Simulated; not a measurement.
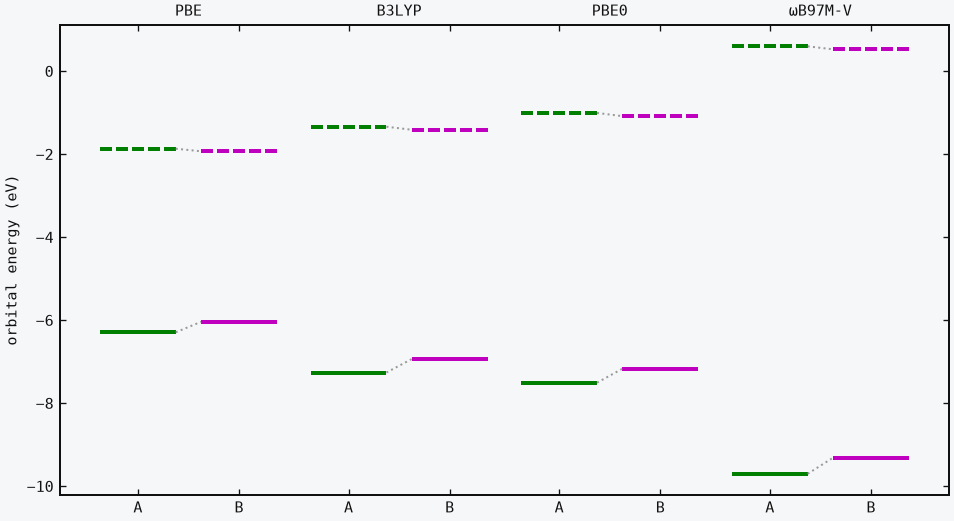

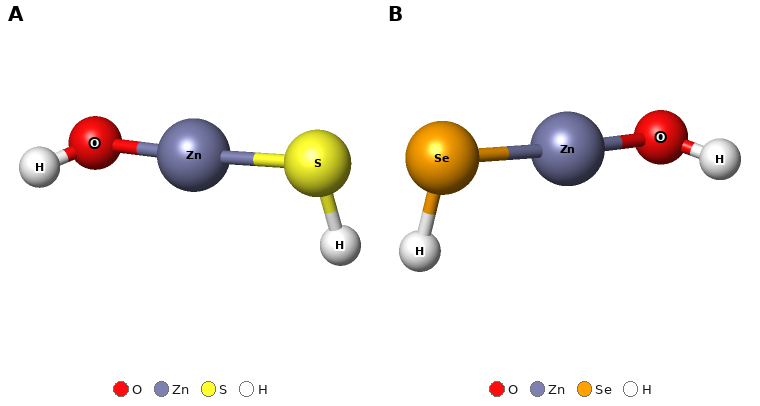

One change: A, ZnH₂SO (SMILES [OH][Zn][SH]), becomes B, ZnH₂SeO (SMILES [OH][Zn][SeH]). SH on Zn is replaced by SeH. HOMO (solid) and LUMO (dashed) computed in def2-TZVPP at PBE0-D4/def2-TZVP geometries, both minima by their frequencies, gas phase. Empty levels above zero depend strongly on the basis.

> What does the change do to HOMO and LUMO?

PBE: the HOMO rises by 0.25 eV, the LUMO falls by 0.06 eV, and the separation goes from 4.42 to 4.11 eV. B3LYP: the HOMO rises by 0.32 eV, the LUMO falls by 0.07 eV, and the separation goes from 5.92 to 5.53 eV. PBE0: the HOMO rises by 0.34 eV, the LUMO falls by 0.08 eV, and the separation goes from 6.50 to 6.09 eV. ωB97M-V: the HOMO rises by 0.39 eV, the LUMO falls by 0.07 eV, and the separation goes from 10.30 to 9.84 eV.

> Do the functionals agree on the effect?

They agree on the direction for both levels; the HOMO shift lies between 0.25 and 0.39 eV and the LUMO shift between −0.08 and −0.06 eV, while the separations themselves differ by up to 5.9 eV between functionals.
